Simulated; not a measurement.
The cell below is Ho (P6_3/mmc, No. 194). Origin of the cell: the geometry relaxed at fixed volume with DFT r2SCAN, scalar-relativistic, plane waves, PAW.

```cif
data_structure
_symmetry_space_group_name_H-M 'P6_3/mmc'
_symmetry_Int_Tables_number 194
_cell_length_a 3.6489
_cell_length_b 3.6489
_cell_length_c 5.8675
_cell_angle_alpha 90.000
_cell_angle_beta 90.000
_cell_angle_gamma 120.000
_cell_volume 67.65
loop_
_atom_site_label
_atom_site_type_symbol
_atom_site_symmetry_multiplicity
_atom_site_Wyckoff_symbol
_atom_site_fract_x
_atom_site_fract_y
_atom_site_fract_z
_atom_site_occupancy
Ho1 Ho 2 d 0.33333 0.66667 0.75000 1
```

The atoms' radii are touching radii (half the shortest distance): Ho 1.81 Å.

Q: Find the largest hole by geometry, and further ones that a grid search gives (radius above 0.15 Å; smaller ones may be missed, and maxima closer than 0.25 Å are merged).

A:
```csv
hole,site,"x, y, z",radius (Å),nearest atoms,shape
V1,2a,"0.000, 0.000, 0.000",0.76,6 Ho,octahedral
V2,4f,"0.333, 0.667, 0.129",0.42,4 Ho,tetrahedral
```

Nearest atoms are those whose sphere lies within 0.15 Å of the hole's sphere; in brackets, those within 0.5 Å. The largest sphere that fits anywhere has a diameter of 1.52 Å; the largest that can travel through the crystal, about 0.6 Å.

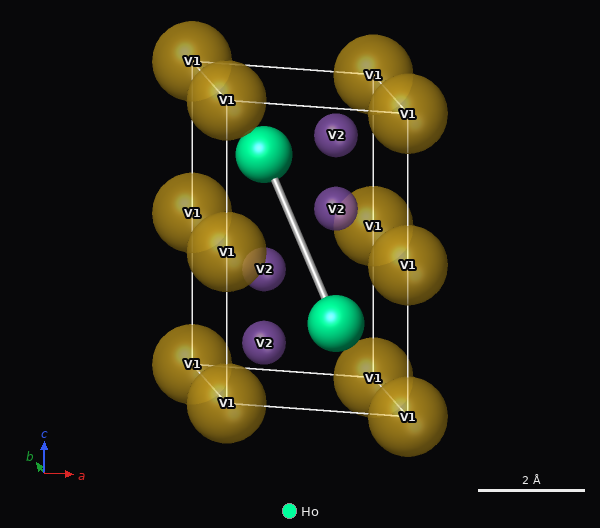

Translucent spheres (V1, V2) fill the 2 holes listed first by a grid search for holes with a radius above 0.15 Å (the largest is sure; smaller ones may be missed, and maxima closer than 0.25 Å are merged) at their true size; atoms are drawn smaller than their model radii. View slightly off an axis.

Timing: a run of the r2SCAN fixed-volume relaxation behind this (2 atoms in its input) took 4.9 min on 2 threads (processor not recorded). The program was a development build.
